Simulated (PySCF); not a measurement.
Geometry relaxation, with input and output: C4H6O

C4H6O (methyl vinyl ketone), computed with PBE0-D3(BJ)/def2-SVP geometry optimisation, gas phase (PySCF 2.14.0).

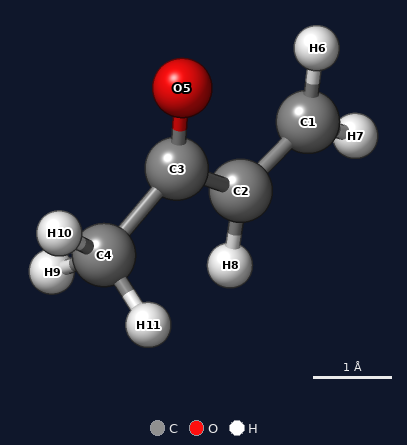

Figure 1. The structure as given in the input (ball-and-stick view, seen at a tilt; atoms are numbered from 1 in the order of the input). Bond lengths as drawn: C–C 1.33 to 1.51 Å, C–H 1.08 to 1.09 Å and C–O 1.21 Å.

Results in brief

- outcome: converged
- total energy: −230.798717 hartree
- dipole moment: 2.65 D
- point group: Cs
- hardware: 1 CPU thread, shared host
- wall time: 15 s
- peak memory: 0.41 GiB

Input file
```
{"job": {"xc": "PBE0", "basis": "def2-SVP", "d3": "d3bj", "grid": 1, "kind": "geom"}, "charge": 0, "multiplicity": 1}
C     -2.007864    -0.045966     0.286268
C     -0.801966    -0.252509    -0.226944
C      0.409700     0.335455     0.391303
C      1.697057    -0.009577    -0.315014
O      0.368189     1.031912     1.378580
H     -2.117044     0.564196     1.168764
H     -2.903700    -0.463660    -0.141053
H     -0.653923    -0.856608    -1.110689
H      1.823556    -1.090468    -0.334043
H      2.541041     0.447402     0.194175
H      1.655803     0.345164    -1.343275
```

The first line tells a small driver script what to run in PySCF; the rest is the geometry in Å.

Launch command:
```bash
OMP_NUM_THREADS=1 python <driver script> task.json out
```

Log
```
step   0  E = -230.79747364  max force = 0.009801
step   1  E = -230.79869884  max force = 0.001941
step   2  E = -230.79871531  max force = 0.000256
step   3  E = -230.79871601  max force = 0.000459
step   4  E = -230.79871715  max force = 0.000332
optimisation converged
```

Trajectory as extended XYZ (Å, eV, eV/Å), 5 frames, from step=0 to step=4
```
11
Properties=species:S:1:pos:R:3:forces:R:3 step=0 energy=-6280.31915
C    -2.0079   -0.0460    0.2863   -0.0618  -0.0046  -0.0057
C    -0.8020   -0.2525   -0.2269    0.0874   0.1045   0.1398
C     0.4097    0.3355    0.3913    0.3323  -0.0120  -0.0873
C     1.6971   -0.0096   -0.3150   -0.2103   0.2791   0.4358
O     0.3682    1.0319    1.3786   -0.0347   0.0684   0.0981
H    -2.1170    0.5642    1.1688    0.0193   0.3517   0.5040
H    -2.9037   -0.4637   -0.1411   -0.4558  -0.2651  -0.2975
H    -0.6539   -0.8566   -1.1107   -0.0193  -0.3085  -0.4286
H     1.8236   -1.0905   -0.3340    0.0641  -0.4547  -0.0882
H     2.5410    0.4474    0.1942    0.2816   0.1657   0.1882
H     1.6558    0.3452   -1.3433   -0.0027   0.0757  -0.4587
11
Properties=species:S:1:pos:R:3:forces:R:3 step=1 energy=-6280.35249
C    -2.0228   -0.0519    0.2792   -0.0822   0.0197   0.0447
C    -0.8136   -0.2666   -0.2428    0.0497  -0.0600  -0.0998
C     0.4075    0.3302    0.3764   -0.0568   0.0557   0.0891
C     1.7162    0.0057   -0.2911    0.0436  -0.0459  -0.0750
O     0.3381    1.0344    1.3594    0.0242  -0.0147  -0.0198
H    -2.1158    0.5712    1.1755    0.0098  -0.0174  -0.0320
H    -2.9299   -0.4787   -0.1577    0.0303   0.0113   0.0119
H    -0.6834   -0.8855   -1.1383   -0.0150   0.0178   0.0318
H     1.8654   -1.0870   -0.3216    0.0014   0.0375   0.0027
H     2.5463    0.4807    0.2454   -0.0134   0.0073   0.0101
H     1.7009    0.3522   -1.3386    0.0084  -0.0113   0.0362
11
Properties=species:S:1:pos:R:3:forces:R:3 step=2 energy=-6280.35293
C    -2.0250   -0.0544    0.2672    0.0034  -0.0024  -0.0058
C    -0.8130   -0.2718   -0.2500   -0.0131   0.0024   0.0090
C     0.4029    0.3269    0.3798    0.0129  -0.0036  -0.0064
C     1.7186    0.0106   -0.2832   -0.0045  -0.0027  -0.0030
O     0.3286    1.0248    1.3661   -0.0067   0.0023   0.0042
H    -2.1184    0.5706    1.1612   -0.0010  -0.0037  -0.0058
H    -2.9303   -0.4804   -0.1720    0.0044   0.0034   0.0023
H    -0.6796   -0.8916   -1.1428    0.0038   0.0011   0.0005
H     1.8760   -1.0800   -0.3118    0.0046   0.0035   0.0025
H     2.5401    0.4923    0.2608   -0.0076  -0.0012  -0.0006
H     1.7081    0.3572   -1.3295    0.0038   0.0008   0.0031
11
Properties=species:S:1:pos:R:3:forces:R:3 step=3 energy=-6280.35295
C    -2.0271   -0.0593    0.2504    0.0196  -0.0048  -0.0106
C    -0.8109   -0.2765   -0.2571   -0.0122   0.0135   0.0236
C     0.3985    0.3250    0.3834    0.0096  -0.0107  -0.0161
C     1.7210    0.0165   -0.2702   -0.0131   0.0086   0.0141
O     0.3138    1.0195    1.3713   -0.0053   0.0012   0.0030
H    -2.1263    0.5665    1.1428   -0.0057   0.0029   0.0049
H    -2.9292   -0.4855   -0.1944   -0.0040  -0.0025  -0.0055
H    -0.6696   -0.8964   -1.1483    0.0070  -0.0031  -0.0066
H     1.8864   -1.0726   -0.2965    0.0031  -0.0072   0.0012
H     2.5342    0.5041    0.2810   -0.0004  -0.0010  -0.0011
H     1.7172    0.3629   -1.3162    0.0014   0.0032  -0.0069
11
Properties=species:S:1:pos:R:3:forces:R:3 step=4 energy=-6280.35299
C    -2.0290   -0.0656    0.2344    0.0171  -0.0029  -0.0077
C    -0.8084   -0.2803   -0.2632   -0.0018   0.0118   0.0166
C     0.3944    0.3245    0.3868    0.0006  -0.0078  -0.0123
C     1.7229    0.0226   -0.2573   -0.0106   0.0111   0.0168
O     0.2995    1.0172    1.3751   -0.0017  -0.0018   0.0012
H    -2.1362    0.5601    1.1258   -0.0067   0.0057   0.0094
H    -2.9268   -0.4932   -0.2173   -0.0068  -0.0060  -0.0092
H    -0.6580   -0.8995   -1.1534    0.0054  -0.0042  -0.0070
H     1.8949   -1.0654   -0.2822    0.0002  -0.0098   0.0004
H     2.5288    0.5144    0.3004    0.0055   0.0009   0.0005
H     1.7259    0.3694   -1.3031   -0.0012   0.0028  -0.0088
```

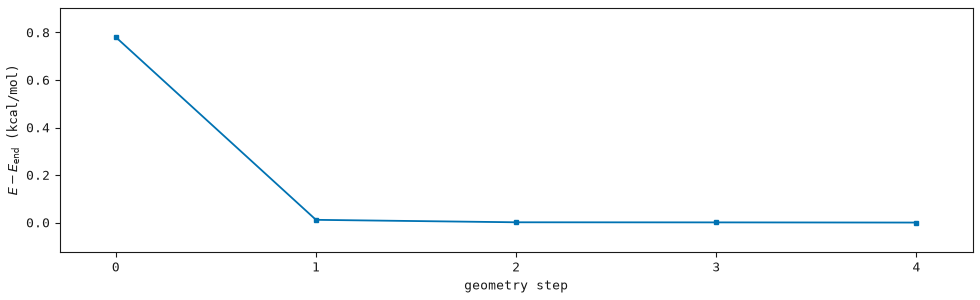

Figure 2. Progress of the relaxation, step by step (steps are counted from 0).

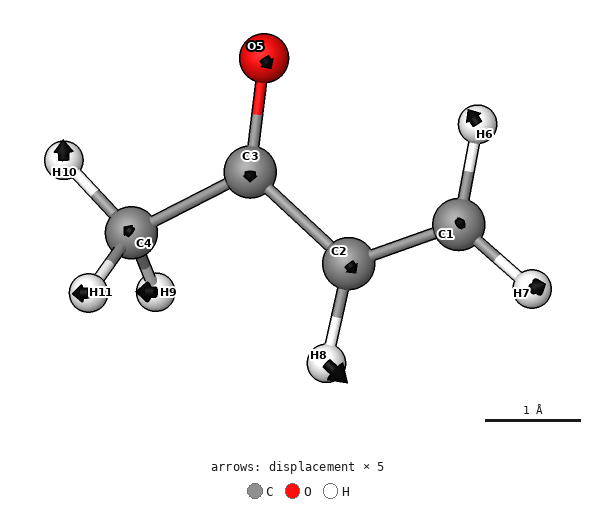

Figure 3. The starting structure with the displacements as black arrows, magnified 5 times (ball-and-stick view, seen at a tilt). The two geometries are laid on each other by the best rigid fit. Over 4 geometry steps the energy falls by 0.78 kcal/mol. The largest force component goes from 0.5 to 0.017 eV/Å. The atom that moves furthest after the best rigid fit is H8 (0.064 Å). By element the largest moves are H 0.064 Å, O 0.028 Å, C 0.027 Å. Distances before and after: C1–H6 1.078 → 1.094 Å, C2–C3 1.482 → 1.495 Å, C4–H10 1.086 → 1.097 Å, C1–C2 1.327 → 1.336 Å. (Atoms are counted from 1 in the order of the input.)

Hardware: one thread of Arm Neoverse V1. The machine was shared with other jobs.
